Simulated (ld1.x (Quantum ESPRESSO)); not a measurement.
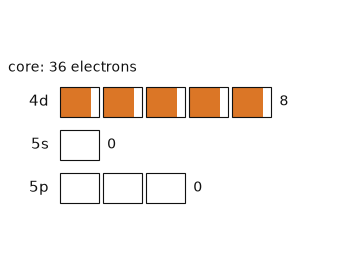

The valence shells of the reference configuration: a box for each of the 2l + 1 orbitals, shaded by the share of the shell that is filled, with the electron count at the right.

**Pseudopotential generation: Pd (part 1 of 2)**

Palladium (Pd, Z = 46), core [Kr], reference valence 4d8 5s0 5p0 (an ion of charge +2), valence charge 10. Computed at this level: TM potential, PBEsol, scalar-relativistic, made with ld1.x (Quantum ESPRESSO) 7.5.

## Input file
```
 &input
   title='Pd', zed=46., rel=1, dft='PBESOL', iswitch=3,
   config='[Kr] 4d8 5s0 5p0',
   nld=3, rlderiv=2.75, eminld=-4.0, emaxld=5.0, deld=0.02
 /
 &inputp
   pseudotype=2, tm=.true., lloc=-1, rcloc=1.20,
   nlcc=.true., rcore=0.75,
   file_pseudopw='Pd.UPF', file_wfcaegen='ae.wfc', file_wfcncgen='nc.wfc', file_beta='beta', file_chi='chi'
 /
3
5S  1  0   0.00   0.00  1.80  1.80  0.0
5P  2  1   0.00   0.00  2.55  2.55  0.0
4D  3  2   8.00   0.00  1.45  1.45  0.0
 &test
   configts(1)='4d8 5s0 5p0'
 /
```

## Input of the test run
```
 &input
   title='Pd', zed=46., rel=1, dft='PBESOL', iswitch=2,
   config='[Kr] 4d8 5s0 5p0'
 /
 &test
   file_pseudo='Pd.UPF', nconf=8,
   configts(1)='4d8 5s0 5p0',
   configts(2)='4d10 5s0 5p0',
   configts(3)='4d9 5s0 5p0',
   configts(4)='4d7 5s0 5p0',
   configts(5)='4d6 5s0 5p0',
   configts(6)='4d8 5s1 5p0',
   configts(7)='4d9.5 5s0 5p0',
   configts(8)='4d9 5s0 5p1'
 /
```

Hardware: 1 CPU thread, shared host.

Command:
```bash
ld1.x < Pd.in > Pd.out
```

## The program's output
```
     Program LD1 v.7.5
     --------------------------- All-electron run ----------------------------

     Pd
     scalar relativistic calculation

     atomic number is 46.00
     dft =PBESOL   lsd =0 sic =0 latt =0  beta=0.20 tr2=1.0E-14
     Exchange-correlation= PBESOL
                           (   1   4  10   8   0   0   0)
     mesh =1235 r(mesh) =  99.12271 a.u. xmin = -7.00 dx = 0.01250
     1 Ry =  13.60569312 eV, c = 137.03599908

     n l     nl                  e(Ry)          e(Ha)          e(eV)
     1 0     1S 1( 2.00)     -1777.0470      -888.5235    -24177.9555
     2 0     2S 1( 2.00)      -261.0694      -130.5347     -3552.0301
     2 1     2P 1( 6.00)      -234.2981      -117.1490     -3187.7879
     3 0     3S 1( 2.00)       -48.5809       -24.2904      -660.9762
     3 1     3P 1( 6.00)       -39.7831       -19.8915      -541.2763
     4 0     4S 1( 2.00)        -8.1131        -4.0566      -110.3848
     4 1     4P 1( 6.00)        -5.5881        -2.7941       -76.0303
     3 2     3D 1(10.00)       -25.7996       -12.8998      -351.0217
     4 2     4D 1( 8.00)        -2.0079        -1.0040       -27.3195
     5 0     5S 1( 0.00)        -1.4821        -0.7411       -20.1657
     5 1     5P 1( 0.00)        -1.0234        -0.5117       -13.9240

     final scf error:  8.4E-15 reached in  21 iterations

     Etot =  -10084.666889 Ry,   -5042.333444 Ha, -137208.882938 eV

     Ekin =   10459.803481 Ry,    5229.901740 Ha,  142312.876288 eV
     Encl =  -24294.544086 Ry,  -12147.272043 Ha, -330544.111399 eV
     Eh   =    4031.323491 Ry,    2015.661746 Ha,   54848.950302 eV
     Exc  =    -281.249775 Ry,    -140.624887 Ha,   -3826.598129 eV

     normalization and overlap integrals

     s(1S/1S) =  1.000000  <r> =   0.0319  <r2> =    0.0014  r(max) =   0.0207
     s(2S/2S) =  1.000000  <r> =   0.1384  <r2> =    0.0226  r(max) =   0.1175
     s(2P/2P) =  1.000000  <r> =   0.1207  <r2> =    0.0178  r(max) =   0.0938
     s(3S/3S) =  1.000000  <r> =   0.3796  <r2> =    0.1648  r(max) =   0.3401
     s(3P/3P) =  1.000000  <r> =   0.3789  <r2> =    0.1668  r(max) =   0.3358
     s(4S/4S) =  1.000000  <r> =   0.9423  <r2> =    1.0061  r(max) =   0.8469
     s(4P/4P) =  1.000000  <r> =   1.0333  <r2> =    1.2228  r(max) =   0.9129
     s(3D/3D) =  1.000000  <r> =   0.3577  <r2> =    0.1527  r(max) =   0.2819
     s(4D/4D) =  1.000000  <r> =   1.3724  <r2> =    2.2540  r(max) =   1.0740
     s(5S/5S) =  1.000000  <r> =   2.5843  <r2> =    7.5230  r(max) =   2.2736
     s(5P/5P) =  1.000000  <r> =   3.1381  <r2> =   11.1233  r(max) =   2.7425

     ------------------------ End of All-electron run ------------------------

     --------------------- Generating NC pseudopotential ---------------------

      Generating local potential from pseudized AE potential:
      Matching radius rcloc =   1.2000

      Local pseudo, rcloc= 1.187 Estimated cut-off energy=    17.30 Ry

      Computing core charge for nlcc:

       r > 0.76 : true rho core
       r < 0.76 : rho core = a sin(br)/r    a=  18.41  b=   2.78

      Integrated core pseudo-charge :  11.15

      Wfc   5S  rcut= 1.815  Using Troullier-Martins method

      Wfc   5P  rcut= 2.576  Using Troullier-Martins method

      Wfc   4D  rcut= 1.450  Using Troullier-Martins method

     ------------------- End of pseudopotential generation -------------------

     --------------------------- All-electron run ----------------------------

     Pd
     scalar relativistic calculation

     atomic number is 46.00
     dft =PBESOL   lsd =0 sic =0 latt =0  beta=0.20 tr2=1.0E-14
     Exchange-correlation= PBESOL
                           (   1   4  10   8   0   0   0)
     mesh =1235 r(mesh) =  99.12271 a.u. xmin = -7.00 dx = 0.01250
     1 Ry =  13.60569312 eV, c = 137.03599908

     n l     nl                  e(Ry)          e(Ha)          e(eV)
     1 0     1S 1( 2.00)     -1777.0470      -888.5235    -24177.9555
     2 0     2S 1( 2.00)      -261.0694      -130.5347     -3552.0301
     2 1     2P 1( 6.00)      -234.2981      -117.1490     -3187.7879
     3 0     3S 1( 2.00)       -48.5809       -24.2904      -660.9762
     3 1     3P 1( 6.00)       -39.7831       -19.8915      -541.2763
     4 0     4S 1( 2.00)        -8.1131        -4.0566      -110.3848
     4 1     4P 1( 6.00)        -5.5881        -2.7941       -76.0303
     3 2     3D 1(10.00)       -25.7996       -12.8998      -351.0217
     4 2     4D 1( 8.00)        -2.0079        -1.0040       -27.3195
     5 0     5S 1( 0.00)        -1.4821        -0.7411       -20.1657
     5 1     5P 1( 0.00)        -1.0234        -0.5117       -13.9240

     final scf error:  8.4E-15 reached in  21 iterations

     Etot =  -10084.666889 Ry,   -5042.333444 Ha, -137208.882938 eV

     Ekin =   10459.803481 Ry,    5229.901740 Ha,  142312.876288 eV
     Encl =  -24294.544086 Ry,  -12147.272043 Ha, -330544.111399 eV
     Eh   =    4031.323491 Ry,    2015.661746 Ha,   54848.950302 eV
     Exc  =    -281.249775 Ry,    -140.624887 Ha,   -3826.598129 eV

     normalization and overlap integrals

     s(1S/1S) =  1.000000  <r> =   0.0319  <r2> =    0.0014  r(max) =   0.0207
     s(2S/2S) =  1.000000  <r> =   0.1384  <r2> =    0.0226  r(max) =   0.1175
     s(2P/2P) =  1.000000  <r> =   0.1207  <r2> =    0.0178  r(max) =   0.0938
     s(3S/3S) =  1.000000  <r> =   0.3796  <r2> =    0.1648  r(max) =   0.3401
     s(3P/3P) =  1.000000  <r> =   0.3789  <r2> =    0.1668  r(max) =   0.3358
     s(4S/4S) =  1.000000  <r> =   0.9423  <r2> =    1.0061  r(max) =   0.8469
     s(4P/4P) =  1.000000  <r> =   1.0333  <r2> =    1.2228  r(max) =   0.9129
     s(3D/3D) =  1.000000  <r> =   0.3577  <r2> =    0.1527  r(max) =   0.2819
     s(4D/4D) =  1.000000  <r> =   1.3724  <r2> =    2.2540  r(max) =   1.0740
     s(5S/5S) =  1.000000  <r> =   2.5843  <r2> =    7.5230  r(max) =   2.2736
     s(5P/5P) =  1.000000  <r> =   3.1381  <r2> =   11.1233  r(max) =   2.7425

     ------------------------ End of All-electron run ------------------------

     Computing logarithmic derivative in   2.75972
     Computing logarithmic derivative in   2.75972
     Computing the partial wave expansion
     R is outside the sphere for l=    0 j= 0.00
     R is outside the sphere for l=    1 j= 0.00
     R is outside the sphere for l=    2 j= 0.00

     ---------------------- Testing the pseudopotential ----------------------

     Pd
     scalar relativistic calculation

     atomic number is 46.00   valence charge is 10.00
     dft =PBESOL   lsd =0 sic =0 latt =0  beta=0.20 tr2=1.0E-14
     mesh =1235 r(mesh) =  99.12271 xmin = -7.00 dx = 0.01250

     n l     nl             e AE (Ry)        e PS (Ry)    De AE-PS (Ry)
     3 2     4D   1( 8.00)       -2.00795       -2.00796        0.00001
     1 0     5S   1( 0.00)       -1.48215       -1.48215       -0.00000
     2 1     5P   1( 0.00)       -1.02340       -1.02340        0.00000

     eps = 8.2E-15  iter =  4

     Etot =  -10084.666889 Ry,   -5042.333444 Ha, -137208.882938 eV
     Etotps =   -75.993924 Ry,     -37.996962 Ha,   -1033.950010 eV

     Ekin =      52.958265 Ry,      26.479133 Ha,     720.533907 eV
     Encl =    -142.748538 Ry,     -71.374269 Ha,   -1942.192798 eV
     Ehrt =      42.079597 Ry,      21.039798 Ha,     572.522078 eV
     Ecxc =     -31.935058 Ry,     -15.967529 Ha,    -434.498599 eV
     (Ecc =     -19.048021 Ry,      -9.524011 Ha,    -259.161532 eV)
     Epseu=       3.651810 Ry,       1.825905 Ha,      49.685404 eV

     ---------------------- End of pseudopotential test ----------------------
```

## Output of the test run (extracts)
```
     ---------------------- Testing the pseudopotential ----------------------

     Pd
     scalar relativistic calculation

     atomic number is 46.00   valence charge is 10.00
     dft =PBESOL   lsd =0 sic =0 latt =0  beta=0.20 tr2=1.0E-14
     mesh =1235 r(mesh) =  99.12271 xmin = -7.00 dx = 0.01250

     n l     nl             e AE (Ry)        e PS (Ry)    De AE-PS (Ry)
     3 2     4D   1( 8.00)       -2.00795       -2.00796        0.00001
     1 0     5S   1( 0.00)       -1.48215       -1.48215       -0.00000
     2 1     5P   1( 0.00)       -1.02340       -1.02340        0.00000

     eps = 1.0E-15  iter =  4

     Etot =  -10084.666889 Ry,   -5042.333444 Ha, -137208.882938 eV
     Etotps =   -75.993924 Ry,     -37.996962 Ha,   -1033.950012 eV

     Ekin =      52.958266 Ry,      26.479133 Ha,     720.533916 eV
     Encl =    -142.748539 Ry,     -71.374269 Ha,   -1942.192814 eV
     Ehrt =      42.079597 Ry,      21.039798 Ha,     572.522083 eV
     Ecxc =     -31.935058 Ry,     -15.967529 Ha,    -434.498601 eV
     (Ecc =     -19.048021 Ry,      -9.524011 Ha,    -259.161532 eV)
     Epseu=       3.651810 Ry,       1.825905 Ha,      49.685405 eV

     ---------------------- End of pseudopotential test ----------------------

     ---------------------- Testing the pseudopotential ----------------------

     Pd
     scalar relativistic calculation

     atomic number is 46.00   valence charge is 10.00
     dft =PBESOL   lsd =0 sic =0 latt =0  beta=0.20 tr2=1.0E-14
     mesh =1235 r(mesh) =  99.12271 xmin = -7.00 dx = 0.01250

     n l     nl             e AE (Ry)        e PS (Ry)    De AE-PS (Ry)
     3 2     4D   1(10.00)       -0.29767       -0.29406       -0.00362
     1 0     5S   1( 0.00)       -0.24226       -0.24889        0.00663  !
     2 1     5P   1( 0.00)       -0.01718       -0.02044        0.00326

     eps = 6.9E-16  iter = 11

     Etot =  -10086.867267 Ry,   -5043.433634 Ha, -137238.820611 eV
     Etotps =   -78.184656 Ry,     -39.092328 Ha,   -1063.756437 eV
     dEtot_ae =      -2.200378 Ry
     dEtot_ps =      -2.190732 Ry,   Delta E=      -0.009647 Ry

     Ekin =      55.980314 Ry,      27.990157 Ha,     761.650974 eV
     Encl =    -162.084899 Ry,     -81.042450 Ha,   -2205.277399 eV
     Ehrt =      57.782366 Ry,      28.891183 Ha,     786.169133 eV
     Ecxc =     -33.573191 Ry,     -16.786596 Ha,    -456.786540 eV
     (Ecc =     -19.048021 Ry,      -9.524011 Ha,    -259.161532 eV)
     Epseu=       3.710755 Ry,       1.855378 Ha,      50.487395 eV

     ---------------------- End of pseudopotential test ----------------------

     ---------------------- Testing the pseudopotential ----------------------

     Pd
     scalar relativistic calculation

     atomic number is 46.00   valence charge is 10.00
     dft =PBESOL   lsd =0 sic =0 latt =0  beta=0.20 tr2=1.0E-14
     mesh =1235 r(mesh) =  99.12271 xmin = -7.00 dx = 0.01250

     n l     nl             e AE (Ry)        e PS (Ry)    De AE-PS (Ry)
     3 2     4D   1( 9.00)       -1.07438       -1.06795       -0.00643  !
     1 0     5S   1( 0.00)       -0.80812       -0.81109        0.00297
     2 1     5P   1( 0.00)       -0.45059       -0.45451        0.00392

     eps = 7.0E-15  iter = 12

     Etot =  -10086.196958 Ry,   -5043.098479 Ha, -137229.700583 eV
     Etotps =   -77.519913 Ry,     -38.759957 Ha,   -1054.712148 eV
     dEtot_ae =      -1.530069 Ry
     dEtot_ps =      -1.525989 Ry,   Delta E=      -0.004080 Ry

     Ekin =      54.964129 Ry,      27.482065 Ha,     747.825076 eV
     Encl =    -153.574037 Ry,     -76.787019 Ha,   -2089.481221 eV
     Ehrt =      50.266124 Ry,      25.133062 Ha,     683.905455 eV
     Ecxc =     -32.881960 Ry,     -16.440980 Ha,    -447.381859 eV
     (Ecc =     -19.048021 Ry,      -9.524011 Ha,    -259.161532 eV)
     Epseu=       3.705831 Ry,       1.852916 Ha,      50.420400 eV

     ---------------------- End of pseudopotential test ----------------------

     ---------------------- Testing the pseudopotential ----------------------

     Pd
     scalar relativistic calculation

     atomic number is 46.00   valence charge is 10.00
     dft =PBESOL   lsd =0 sic =0 latt =0  beta=0.20 tr2=1.0E-14
     mesh =1235 r(mesh) =  99.12271 xmin = -7.00 dx = 0.01250

     n l     nl             e AE (Ry)        e PS (Ry)    De AE-PS (Ry)
     3 2     4D   1( 7.00)       -3.05915       -3.07846        0.01931  !
     1 0     5S   1( 0.00)       -2.23851       -2.24378        0.00527  !
     2 1     5P   1( 0.00)       -1.69051       -1.69051        0.00000

     eps = 6.4E-18  iter =  7

     Etot =  -10082.142347 Ry,   -5041.071174 Ha, -137174.534798 eV
     Etotps =   -73.460625 Ry,     -36.730313 Ha,    -999.482722 eV
     dEtot_ae =       2.524542 Ry
     dEtot_ps =       2.533299 Ry,   Delta E=      -0.008757 Ry

     Ekin =      49.926093 Ry,      24.963047 Ha,     679.279106 eV
     Encl =    -129.983738 Ry,     -64.991869 Ha,   -1768.518850 eV
     Ehrt =      33.843998 Ry,      16.921999 Ha,     460.471045 eV
     Ecxc =     -30.778915 Ry,     -15.389458 Ha,    -418.768479 eV
     (Ecc =     -19.048021 Ry,      -9.524011 Ha,    -259.161532 eV)
     Epseu=       3.531937 Ry,       1.765969 Ha,      48.054456 eV

     ---------------------- End of pseudopotential test ----------------------

     ---------------------- Testing the pseudopotential ----------------------

     Pd
     scalar relativistic calculation

     atomic number is 46.00   valence charge is 10.00
     dft =PBESOL   lsd =0 sic =0 latt =0  beta=0.20 tr2=1.0E-14
     mesh =1235 r(mesh) =  99.12271 xmin = -7.00 dx = 0.01250

     n l     nl             e AE (Ry)        e PS (Ry)    De AE-PS (Ry)
     3 2     4D   1( 6.00)       -4.20700       -4.25970        0.05270  !
     1 0     5S   1( 0.00)       -3.06384       -3.09689        0.03305  !
     2 1     5P   1( 0.00)       -2.43444       -2.43444        0.00000

     eps = 4.1E-17  iter =  7

     Etot =  -10078.517114 Ry,   -5039.258557 Ha, -137125.210982 eV
     Etotps =   -69.800132 Ry,     -34.900066 Ha,    -949.679176 eV
     dEtot_ae =       6.149775 Ry
     dEtot_ps =       6.193792 Ry,   Delta E=      -0.044017 Ry

     Ekin =      45.857521 Ry,      22.928761 Ha,     623.923364 eV
     Encl =    -115.506569 Ry,     -57.753285 Ha,   -1571.546936 eV
     Ehrt =      25.961514 Ry,      12.980757 Ha,     353.224399 eV
     Ecxc =     -29.446157 Ry,     -14.723079 Ha,    -400.635380 eV
     (Ecc =     -19.048021 Ry,      -9.524011 Ha,    -259.161532 eV)
     Epseu=       3.333559 Ry,       1.666779 Ha,      45.355377 eV

     ---------------------- End of pseudopotential test ----------------------
```

(Continued in part 2.) Outcome of the run: generated, with a ghost state.

The calculation behind this took 2.1 s of wall time on one thread (processor not recorded).
